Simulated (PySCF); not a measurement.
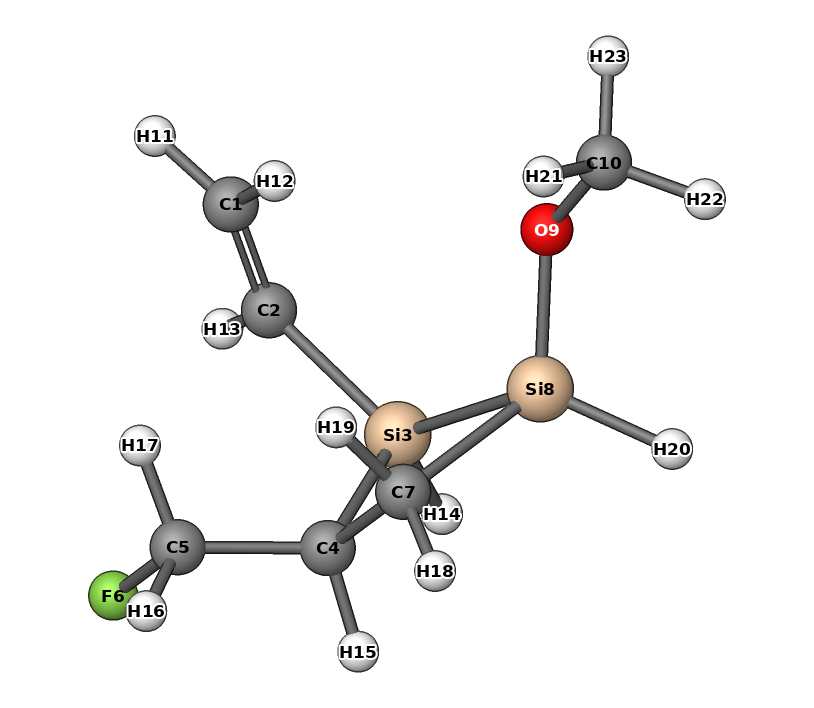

The questions are on isotropic NMR shieldings of the Si atoms. The computed structure is the end point of a GFN2-xTB optimisation. No frequency run is at hand to confirm it as a minimum. Method: GIAO PBE0/pcSseg-1 NMR shielding, non-relativistic, gas phase (PySCF 2.14.0).

List the isotropic NMR shieldings of the Si atoms.

```
atom  σ (ppm)
 Si3    370.5
 Si8    344.9
```

The geometry is semi-empirical. Around Si such bond lengths and angles can be off by a tenth of an ångström or more and by several degrees, and values that hang on the shape move with them.

Run time: the PBE0/pcSseg-1 NMR shielding run behind this (23 atoms in its input) took 2.1 min (wall time) on one thread of Arm Neoverse N1, with a peak memory of 1.1 GiB. The host was shared with other jobs.
